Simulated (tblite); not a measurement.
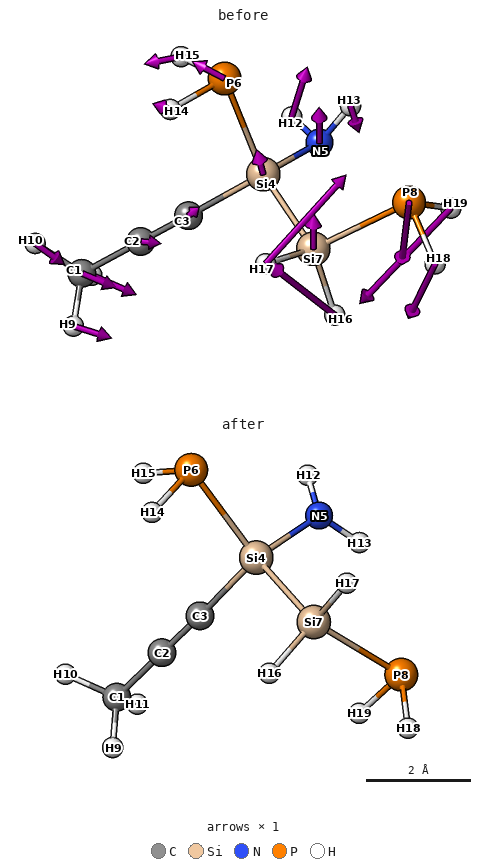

The structure of C3H11NP2Si2 before (top) and after (bottom) a relaxation, at one scale. The purple arrows give the displacements, at their true length.

The picture is a ball-and-stick view, seen at a tilt.

Level of theory: tblite, GFN2-xTB geometry optimisation, gas phase. 

Question: What changed between the two?

Answer: The energy falls by 41.4 kJ/mol in 270 geometry steps. The largest move after the best rigid fit is that of H19, 2.85 Å. Largest moves by element: H 2.85 Å, P 1.99 Å, N 0.88 Å, Si 0.78 Å, C 0.73 Å. Among the contacts that change: Si4–P6 2.209 → 2.260 Å, P8–H18 1.427 → 1.379 Å, P6–H14 1.419 → 1.382 Å, C1–C2 1.478 → 1.445 Å. Bond angles that change, for instance: Si4–N5–H12 108.6° → 121.6°, Si4–N5–H13 108.9° → 119.6°, N5–Si4–Si7 114.4° → 106.6°. Among other motions, groups turn about Si4–Si7 by about 95°.

Cost: the GFN2-xTB geometry optimisation behind this (19 atoms in its input) took 5.4 s (wall time) on one thread of Arm Neoverse N1, with a peak memory of 0.18 GiB. The host was shared with other jobs, which can slow a run.
